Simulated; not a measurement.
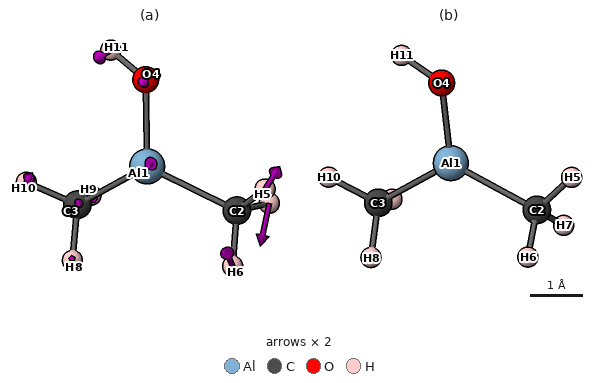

The structure of C₂H₇AlO before (left) and after (right) a relaxation, at one scale. The purple arrows give the displacements, magnified 2 times.

A ball-and-stick model, seen at a tilt.



All numbers below come from RKS PBE0-D4/def2-TZVP.

Input file:
```yaml
crystal:
  periodic: [false, false, false]
  atoms:
    - {symbol: Al, position_ang: [-0.366378, 0.268155, -0.167641]}
    - {symbol: C, position_ang: [1.072271, 1.396648, 0.537588]}
    - {symbol: C, position_ang: [-0.201538, -0.670593, -1.883295]}
    - {symbol: O, position_ang: [-1.937473, 0.645465, 0.440490]}
    - {symbol: H, position_ang: [0.905985, 1.675317, 1.582830]}
    - {symbol: H, position_ang: [2.054904, 0.918076, 0.469675]}
    - {symbol: H, position_ang: [1.140558, 2.332012, -0.028954]}
    - {symbol: H, position_ang: [0.777705, -1.147922, -1.996009]}
    - {symbol: H, position_ang: [-0.307111, 0.025083, -2.723239]}
    - {symbol: H, position_ang: [-0.961028, -1.447603, -2.015653]}
    - {symbol: H, position_ang: [-2.728664, 0.382067, -0.025391]}
basis:
  gaussian: {orbitals: def2-TZVP}
hamiltonian: {xc: pbe0, dispersion: d4}
relax: {f_tol: 0.005, max_steps: 200}
```

Run as
```bash
dft run in.yaml --threads 8 --pin off --events-out ev --progress --plain --max-ram 19148MiB
```

Describe what moved and what it gained.

Answer. After 22 accepted moves (26 points after the start) the energy has fallen by 10.7 kJ/mol. Largest force component: 1 eV/Å at the start, 0.0047 eV/Å at the end. The line search rejected the trial steps at points 7, 9, 10, 20 of the run, counted from 0. The forces were under the threshold at step 6 (counted from 0), but the run went on from there. The largest move after the best rigid fit is that of H7, 0.44 Å. Largest moves by element: H 0.44 Å, Al 0.21 Å, O 0.15 Å, C 0.10 Å. Near-neighbour distances that change, for instance: Al1–O4 1.726 → 1.705 Å, Al1–C2 1.960 → 1.945 Å. Among other motions, groups turn about Al1–C2 by about 30°.

Time and hardware: the PBE0-D4/def2-TZVP relaxation behind this (11 atoms in its input) took 26 s (wall time) on 8 threads of Arm Neoverse V2. The host was shared, so the time is rough. The program was a development build.
